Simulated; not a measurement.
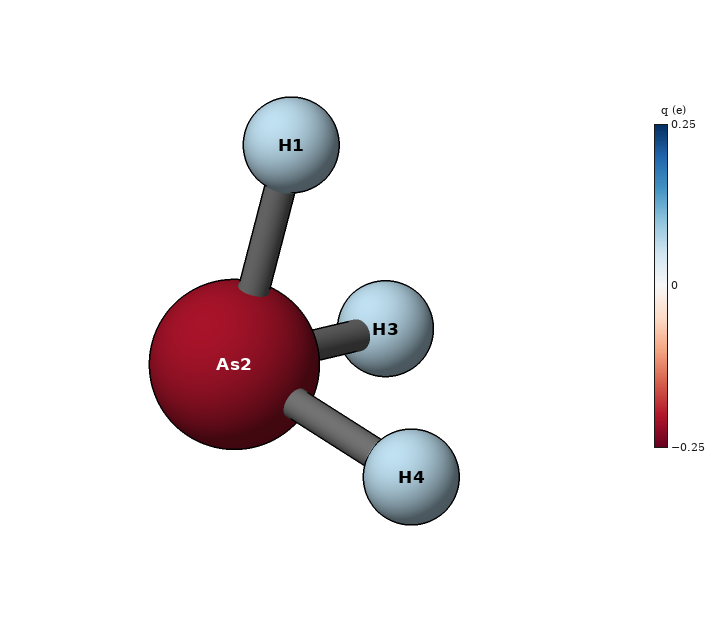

Atoms are coloured by their Mulliken charges. The geometry was computed by an optimisation with PBE0-D4/def2-TZVP. Properties computed with RKS PBE0-D4/def2-TZVP.

Give the Mulliken charges atom by atom.

```
atom  value (e)
  H1       0.07
 As2      −0.21
  H3       0.07
  H4       0.07
```

Mulliken values depend strongly on the basis set and can even reverse the polarity of a bond.

A run of the PBE0-D4/def2-TZVP relaxation behind this (4 atoms in its input) took 1.1 s of wall time on 8 threads of Arm Neoverse V1. The host was shared, and the program was a development build.
